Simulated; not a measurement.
**CH₄FInSe: an energy map over angle Se2–C1–H5 and angle H7–C1–H6**

A grid of calculations on CH₄FInSe, SMILES C[Se][InH][F], to see where the energy is lowest and how it rises around there.

Computed with an electronic-structure code. Level: RKS PBE-D4/def2-SVP.

### 1 The starting structure

SMILES `C[Se][InH][F]`, 8 atoms, charge 0, spin multiplicity 1.

Atoms are counted from 1 here; the program's logs count them from 0.

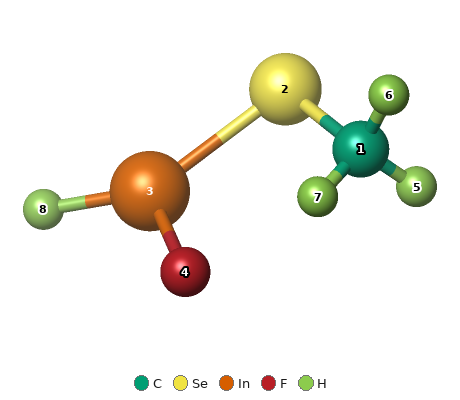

Start geometry, drawn with carbon teal, selenium yellow, indium orange, fluorine red, hydrogen green; atoms are numbered from 1 in the order of the file.

As a file:

```
C    -0.5109    1.2814   -0.4532
Se   -0.4570    0.6315    1.4261
In    0.5839   -1.5823    0.8556
F     0.8992   -1.4863   -1.1189
H    -1.5658    1.3077   -0.7809
H    -0.0789    2.2984   -0.4667
H     0.0719    0.5927   -1.0941
H     1.0578   -3.0431    1.6321
```

This geometry comes from a loose relaxation at PBE in a small basis, which is not shown.

### 2 Geometry optimisation

The input, input.yaml:

```yaml
crystal:
  periodic: [false, false, false]
  atoms:
    - { symbol: C, position_ang: [-0.510945, 1.281356, -0.453164] }
    - { symbol: Se, position_ang: [-0.457049, 0.631489, 1.426056] }
    - { symbol: In, position_ang: [0.583857, -1.582296, 0.855624] }
    - { symbol: F, position_ang: [0.899159, -1.486264, -1.118891] }
    - { symbol: H, position_ang: [-1.565791, 1.307701, -0.780948] }
    - { symbol: H, position_ang: [-0.078862, 2.298431, -0.466675] }
    - { symbol: H, position_ang: [0.07189, 0.592702, -1.094139] }
    - { symbol: H, position_ang: [1.057761, -3.043118, 1.632126] }
basis:
  gaussian: { orbitals: def2-SVP }
hamiltonian:
  xc: pbe
  dispersion: d4
output:
  forces: true
relax:
  f_tol: 0.003
  max_steps: 120
```

On the command line:

```
> dft run input.yaml --threads 1 --pin off --max-ram 2560MiB --backend cpu --events-out ev --progress --plain --runs-dir out
```

Log, cut to the lines that bear on the results:

```text
Warning: RAYON_NUM_THREADS=1 ignored (pool sized by the plan → 1); use --threads N
[...]
Functional definition: PBE
[...]
1200 factors; their error is unknown
[...]
mean field -74319.04327422 eV, -2731.1744650708 hartree, gradient 2.6e-5 eV, S^2 0.000000; 0 other end points of the search recorded, 0 dependent functions left out
[...]
reference -74319.04331948 eV, -2731.1744667341 hartree; 37, 37 occupied and 69, 69 virtual orbitals, 1200 factors
relax step   1: F+E_penalty+E_count = -74319.21743982 eV  Δ(F+E_penalty+E_count) = +0.000e0 eV  max|allowed force component| = 2.302e-2 eV/Å  Δτ_max = 0.0000 Å  (28 SCF iters, accepted)
[...]
relax step   7: F+E_penalty+E_count = -74319.22128613 eV  Δ(F+E_penalty+E_count) = -1.220e-5 eV  max|allowed force component| = 8.000e-3 eV/Å  Δτ_max = 0.0054 Å  (23 SCF iters, accepted)
[...]
relax step   8: F+E_penalty+E_count = -74319.22129273 eV  Δ(F+E_penalty+E_count) = -6.598e-6 eV  max|allowed force component| = 2.642e-4 eV/Å  Δτ_max = 0.0022 Å  (23 SCF iters, accepted)
1200 factors; their error is unknown
mean field -74319.04732531 eV, -2731.1746139455 hartree, gradient 1.2e-5 eV, S^2 0.000000; 1 other end points of the search recorded, 0 dependent functions left out
[...]
reference -74319.04737047 eV, -2731.1746156051 hartree; 37, 37 occupied and 69, 69 virtual orbitals, 1200 factors
Total energy: -74319.22133789 eV, -2731.1810087899 hartree
Atom 0 at    -0.525808     1.277172    -0.454407 Å, force     0.000108    -0.000110    -0.000081 eV/Å
Atom 1 at    -0.556842     0.583652     1.409208 Å, force    -0.000264     0.000013     0.000105 eV/Å
Atom 2 at     0.591726    -1.578239     0.856593 Å, force     0.000172    -0.000128    -0.000014 eV/Å
Atom 3 at     0.933495    -1.482102    -1.114111 Å, force    -0.000003     0.000017     0.000058 eV/Å
Atom 4 at    -1.569957     1.449150    -0.772665 Å, force    -0.000051     0.000191    -0.000004 eV/Å
Atom 5 at     0.037252     2.228003    -0.455866 Å, force     0.000200    -0.000133     0.000020 eV/Å
Atom 6 at    -0.036425     0.534600    -1.112241 Å, force    -0.000206     0.000011    -0.000032 eV/Å
Atom 7 at     1.126579    -3.012235     1.643477 Å, force     0.000045     0.000139    -0.000051 eV/Å
Dipole moment:    -0.058122     0.004940     0.281415 e Å
```

It took 34 s on 1 thread of Arm Neoverse V2, shared host; peak memory 0.15 GiB.

Step by step:

```csv
step,energy from step 1 (eV),largest force component (eV/Å)
1,0.0000,0.0230
2,-0.0018,0.0401
3,-0.0030,0.0904
4,-0.0037,0.0409
5,-0.0034,0.0314
6,-0.0038,0.0041
7,-0.0038,0.0080
8,-0.0039,0.0003
```

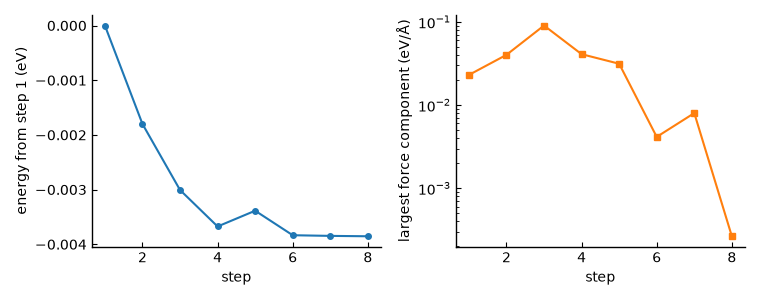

Energy and force, step by step.

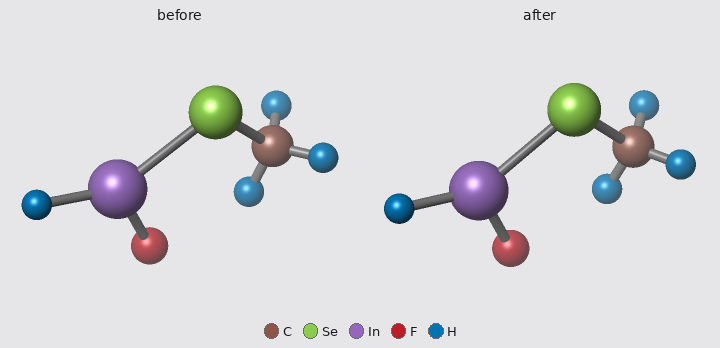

Before and after, at one scale.

Distances of close pairs at the start and the end, largest changes first:

```csv
bond,before (Å),after (Å),change (Å)
Se2–In3,2.512,2.510,-0.002
In3–F4,2.002,2.002,+0.001
C1–H7,1.107,1.106,-0.001
C1–Se2,1.989,1.989,-0.000
C1–H5,1.105,1.105,+0.000
C1–H6,1.105,1.105,-0.000
In3–H8,1.721,1.721,+0.000
```

### 3 The grid

First coordinate, angle Se2–C1–H5: 7 values from 83.0 to 133.0 °. Second coordinate, angle H7–C1–H6: 7 values from 85.6 to 135.6 °.

Nothing else is relaxed (all other coordinates rigid). Energies count from the relaxed molecule at the same level. Points are written as (first, second).

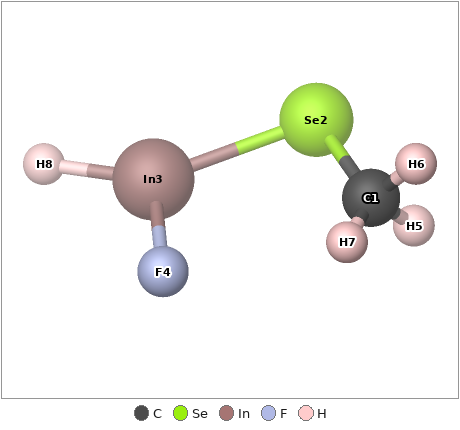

The geometry at (83.0°, 85.6°).

Below, 3 of the grid's runs; all are launched alike.

### 4 The run at (108.0°, 110.6°)

The input, input.yaml:

```yaml
crystal:
  periodic: [false, false, false]
  atoms:
    - { symbol: C, position_ang: [-0.525808, 1.277172, -0.454407] }
    - { symbol: Se, position_ang: [-0.557678, 0.583694, 1.40921] }
    - { symbol: In, position_ang: [0.59079, -1.578376, 0.85709] }
    - { symbol: F, position_ang: [0.93335, -1.482329, -1.11348] }
    - { symbol: H, position_ang: [-1.569957, 1.44915, -0.772665] }
    - { symbol: H, position_ang: [0.037252, 2.228003, -0.455866] }
    - { symbol: H, position_ang: [-0.036795, 0.534252, -1.112124] }
    - { symbol: H, position_ang: [1.125122, -3.012436, 1.644214] }
basis:
  gaussian: { orbitals: def2-SVP }
hamiltonian:
  xc: pbe
  dispersion: d4
output:
  forces: true
```

On the command line:

```
> dft run input.yaml --threads 1 --pin off --max-ram 2560MiB --backend cpu --events-out ev --progress --plain --runs-dir out
```

Log, cut to the lines that bear on the results:

```text
Warning: RAYON_NUM_THREADS=1 ignored (pool sized by the plan → 1); use --threads N
[...]
[... 1 set-up line as earlier in the session ...]
[...]
1200 factors; their error is unknown
[...]
mean field -74319.04732126 eV, -2731.1746137968 hartree, gradient 2.0e-5 eV, S^2 0.000000; 0 other end points of the search recorded, 0 dependent functions left out
[...]
reference -74319.04736642 eV, -2731.1746154565 hartree; 37, 37 occupied and 69, 69 virtual orbitals, 1200 factors
Total energy: -74319.22133394 eV, -2731.1810086449 hartree
Atom 0 at    -0.525808     1.277172    -0.454407 Å, force    -0.003363    -0.001363     0.000148 eV/Å
Atom 1 at    -0.557678     0.583694     1.409210 Å, force     0.000585     0.000053     0.000552 eV/Å
Atom 2 at     0.590790    -1.578376     0.857090 Å, force     0.000322    -0.000040     0.000120 eV/Å
Atom 3 at     0.933350    -1.482329    -1.113480 Å, force    -0.000137    -0.000012    -0.000014 eV/Å
Atom 4 at    -1.569957     1.449150    -0.772665 Å, force     0.000072     0.001161    -0.000662 eV/Å
Atom 5 at     0.037252     2.228003    -0.455866 Å, force     0.001025    -0.001044    -0.000197 eV/Å
Atom 6 at    -0.036795     0.534252    -1.112124 Å, force     0.001485     0.001120     0.000120 eV/Å
Atom 7 at     1.125122    -3.012436     1.644214 Å, force     0.000011     0.000125    -0.000067 eV/Å
Dipole moment:    -0.058315     0.004946     0.281375 e Å
```

It took 3.4 s on 1 thread of Arm Neoverse V2, shared host; peak memory 0.14 GiB.

On the map this point reads 0.00 eV.

### 5 Point (83.0°, 85.6°)

The input, input.yaml:

```yaml
crystal:
  periodic: [false, false, false]
  atoms:
    - { symbol: C, position_ang: [-0.525808, 1.277172, -0.454407] }
    - { symbol: Se, position_ang: [-1.394093, 0.690975, 1.235992] }
    - { symbol: In, position_ang: [-0.46348, -1.638609, 1.162785] }
    - { symbol: F, position_ang: [0.637952, -1.69286, -0.508629] }
    - { symbol: H, position_ang: [-1.569957, 1.44915, -0.772665] }
    - { symbol: H, position_ang: [0.037252, 2.228003, -0.455866] }
    - { symbol: H, position_ang: [0.249548, 0.915577, -1.15564] }
    - { symbol: H, position_ang: [-0.50675, -3.092604, 2.082365] }
basis:
  gaussian: { orbitals: def2-SVP }
hamiltonian:
  xc: pbe
  dispersion: d4
output:
  forces: true
```

On the command line:

```
> dft run input.yaml --threads 1 --pin off --max-ram 2560MiB --backend cpu --events-out ev --progress --plain --runs-dir out
```

Log, cut to the lines that bear on the results:

```text
Warning: RAYON_NUM_THREADS=1 ignored (pool sized by the plan → 1); use --threads N
[...]
[... 1 set-up line as earlier in the session ...]
[...]
1200 factors; their error is unknown
[...]
mean field -74317.87557670 eV, -2731.1315529785 hartree, gradient 3.5e-5 eV, S^2 0.000000; 0 other end points of the search recorded, 0 dependent functions left out
[...]
reference -74317.87562223 eV, -2731.1315546515 hartree; 37, 37 occupied and 69, 69 virtual orbitals, 1200 factors
Total energy: -74318.04800670 eV, -2731.1378896639 hartree
Atom 0 at    -0.525808     1.277172    -0.454407 Å, force    -0.614525     1.571266    -0.394171 eV/Å
Atom 1 at    -1.394093     0.690975     1.235992 Å, force     1.143408    -0.542401     0.661786 eV/Å
Atom 2 at    -0.463480    -1.638609     1.162785 Å, force     0.171097    -0.021002    -0.137456 eV/Å
Atom 3 at     0.637952    -1.692860    -0.508629 Å, force    -0.053994    -0.060918     0.165338 eV/Å
Atom 4 at    -1.569957     1.449150    -0.772665 Å, force     0.746681     0.321167    -1.825747 eV/Å
Atom 5 at     0.037252     2.228003    -0.455866 Å, force    -0.646814     0.959490     1.383064 eV/Å
Atom 6 at     0.249548     0.915577    -1.155640 Å, force    -0.716198    -2.205510     0.139636 eV/Å
Atom 7 at    -0.506750    -3.092604     2.082365 Å, force    -0.029656    -0.022092     0.007550 eV/Å
Dipole moment:    -0.190274     0.079527     0.233626 e Å
```

Wall time 3.4 s (1 thread of Arm Neoverse V2, shared host); peak memory 0.14 GiB.

Energy on the map's scale: 1.17 eV.

### 6 Point (108.0°, 102.2°)

The input, input.yaml:

```yaml
crystal:
  periodic: [false, false, false]
  atoms:
    - { symbol: C, position_ang: [-0.525808, 1.277172, -0.454407] }
    - { symbol: Se, position_ang: [-0.557678, 0.583694, 1.40921] }
    - { symbol: In, position_ang: [0.59079, -1.578376, 0.85709] }
    - { symbol: F, position_ang: [0.93335, -1.482329, -1.11348] }
    - { symbol: H, position_ang: [-1.569957, 1.44915, -0.772665] }
    - { symbol: H, position_ang: [0.037252, 2.228003, -0.455866] }
    - { symbol: H, position_ang: [0.072774, 0.649972, -1.141411] }
    - { symbol: H, position_ang: [1.125122, -3.012436, 1.644214] }
basis:
  gaussian: { orbitals: def2-SVP }
hamiltonian:
  xc: pbe
  dispersion: d4
output:
  forces: true
```

On the command line:

```
> dft run input.yaml --threads 1 --pin off --max-ram 2560MiB --backend cpu --events-out ev --progress --plain --runs-dir out
```

Log, cut to the lines that bear on the results:

```text
Warning: RAYON_NUM_THREADS=1 ignored (pool sized by the plan → 1); use --threads N
[...]
[... 1 set-up line as earlier in the session ...]
[...]
1200 factors; their error is unknown
[...]
mean field -74318.99152243 eV, -2731.1725632274 hartree, gradient 2.5e-5 eV, S^2 0.000000; 0 other end points of the search recorded, 0 dependent functions left out
[...]
reference -74318.99156767 eV, -2731.1725648901 hartree; 37, 37 occupied and 69, 69 virtual orbitals, 1200 factors
Total energy: -74319.16538550 eV, -2731.1789525776 hartree
Atom 0 at    -0.525808     1.277172    -0.454407 Å, force     0.468604     0.431013    -0.030545 eV/Å
Atom 1 at    -0.557678     0.583694     1.409210 Å, force     0.065230    -0.029364    -0.140411 eV/Å
Atom 2 at     0.590790    -1.578376     0.857090 Å, force    -0.015196    -0.001613    -0.063254 eV/Å
Atom 3 at     0.933350    -1.482329    -1.113480 Å, force     0.032817    -0.007376     0.031646 eV/Å
Atom 4 at    -1.569957     1.449150    -0.772665 Å, force     0.093659    -0.139185    -0.153932 eV/Å
Atom 5 at     0.037252     2.228003    -0.455866 Å, force    -0.219643     0.279211     0.277394 eV/Å
Atom 6 at     0.072774     0.649972    -1.141411 Å, force    -0.427905    -0.533398     0.074053 eV/Å
Atom 7 at     1.125122    -3.012436     1.644214 Å, force     0.002434     0.000712     0.005047 eV/Å
Dipole moment:    -0.049939     0.015611     0.284070 e Å
```

Run time: 3.4 s. Hardware: 1 thread of Arm Neoverse V2, shared host; peak memory 0.14 GiB.

On the map this point reads 0.06 eV.

### 7 The map

49 points were computed. Energies in eV, from the relaxed molecule at the same level:

```
angle H7–C1–H6 (°) ↓, angle Se2–C1–H5 (°) →  83.0  91.4  99.7  108.0  116.4  124.7  133.0
                                      135.6  0.85  0.62  0.51   0.50   0.61   0.81   1.11
                                      127.2  0.63  0.37  0.24   0.22   0.31   0.51   0.81
                                      118.9  0.52  0.24  0.09   0.06   0.13   0.31   0.60
                                      110.6  0.52  0.23  0.06   0.00   0.06   0.23   0.51
                                      102.2  0.64  0.32  0.13   0.06   0.09   0.25   0.51
                                       93.9  0.86  0.52  0.31   0.22   0.24   0.37   0.62
                                       85.6  1.17  0.82  0.60   0.48   0.49   0.60   0.84
```

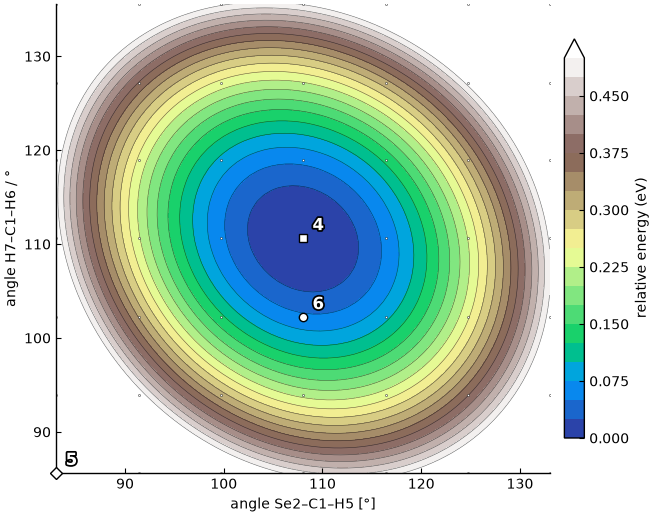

The map; numbers mark the steps of this session that print a point's run. In the figure: filled contours, dots at the grid points, one colour for all values above the top of the scale. Between grid points the surface is interpolated.

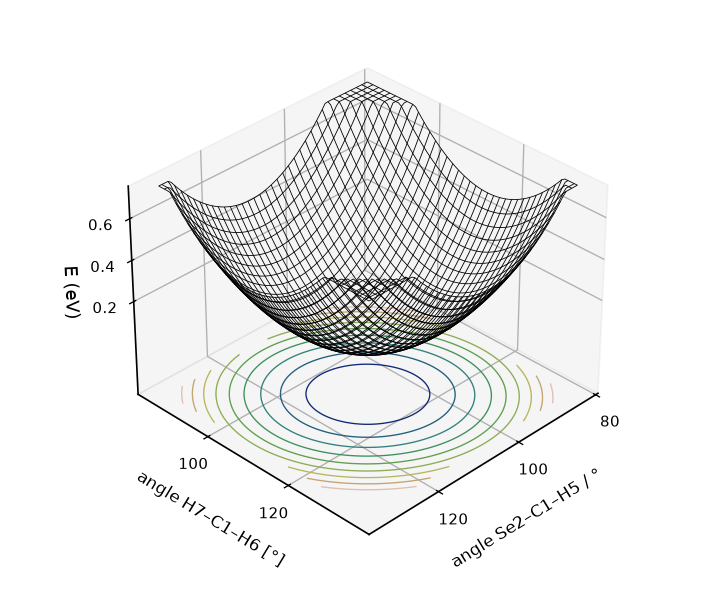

The same map in relief. The picture shows a relief with its contours projected below, the highest walls cut off.

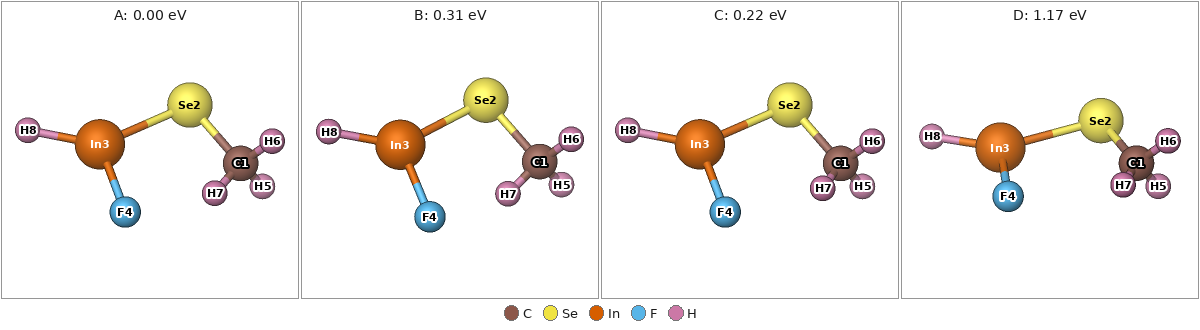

Structures on the grid, at one scale: A at (108.0°, 110.6°); B at (116.4°, 127.2°); C at (108.0°, 93.9°); D at (83.0°, 85.6°).

The largest force on an atom (eV/Å) at each point:

| angle H7–C1–H6 (°) ↓, angle Se2–C1–H5 (°) → | 83.0 | 91.4 | 99.7 | 108.0 | 116.4 | 124.7 | 133.0 |
| --- | --- | --- | --- | --- | --- | --- | --- |
| 135.6 | 3.06 | 2.83 | 2.46 | 2.05 | 2.13 | 2.21 | 2.29 |
| 127.2 | 2.49 | 2.22 | 1.83 | 1.39 | 1.51 | 1.64 | 1.80 |
| 118.9 | 1.94 | 1.61 | 1.17 | 0.70 | 0.85 | 1.06 | 1.31 |
| 110.6 | 1.67 | 1.11 | 0.59 | 0.00 | 0.61 | 1.20 | 1.75 |
| 102.2 | 1.77 | 1.14 | 0.83 | 0.69 | 1.19 | 1.79 | 2.36 |
| 93.9 | 1.88 | 1.59 | 1.46 | 1.34 | 1.69 | 2.28 | 2.86 |
| 85.6 | 2.32 | 2.20 | 2.08 | 1.97 | 2.05 | 2.63 | 3.20 |

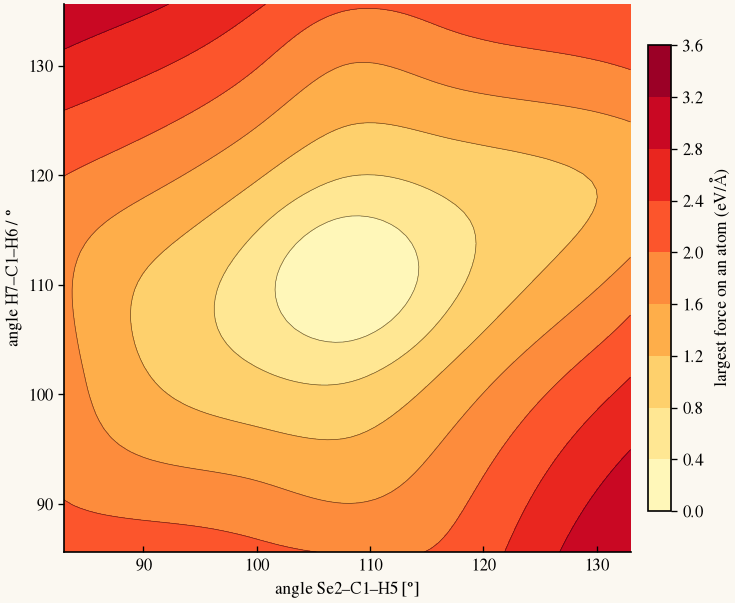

The largest force on an atom over the grid. Drawn: filled contours. Between grid points the surface is interpolated.

The dipole moment (D) at each point:

```
angle H7–C1–H6 (°) ↓, angle Se2–C1–H5 (°) →   83.0   91.4   99.7  108.0  116.4  124.7  133.0
                                      135.6  1.488  1.442  1.412  1.391  1.375  1.365  1.365
                                      127.2  1.473  1.425  1.397  1.379  1.369  1.366  1.372
                                      118.9  1.468  1.419  1.392  1.377  1.371  1.371  1.382
                                      110.6  1.468  1.419  1.393  1.380  1.376  1.379  1.390
                                      102.2  1.471  1.423  1.398  1.387  1.385  1.388  1.399
                                       93.9  1.480  1.433  1.410  1.401  1.399  1.402  1.413
                                       85.6  1.497  1.452  1.431  1.424  1.423  1.427  1.437
```

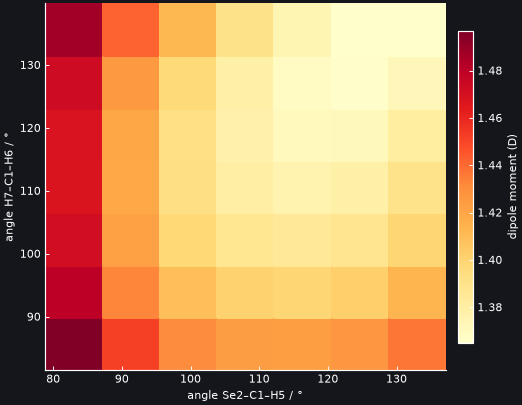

The dipole moment over the grid. In the figure: one coloured cell a grid point.

### 8 Results

```
                       quantity                                                                            value
                   lowest point                                                        (108.0°, 110.6°), 0.00 eV
         highest computed point                                         (83.0°, 85.6°), 1.17 eV above the lowest
largest force on an atom (eV/Å)    0.00 at (108.0°, 110.6°) to 3.20 at (133.0°, 85.6°); 0.00 at the lowest point
              dipole moment (D)  1.365 at (124.7°, 135.6°) to 1.497 at (83.0°, 85.6°); 1.380 at the lowest point
        time for the whole task                                                  11 min on 1 thread, shared host
```

The lowest computed point is at (108.0°, 110.6°), 0.00 eV from the relaxed molecule at the same level. No other kind of well shows on this grid. The highest computed point, (83.0°, 85.6°), lies 1.17 eV above the lowest. Round the minimum the valley is somewhat tilted: raising angle Se2–C1–H5 shifts the best value of angle H7–C1–H6 downwards (coupling k₁₂/√(k₁₁k₂₂) about 0.2).
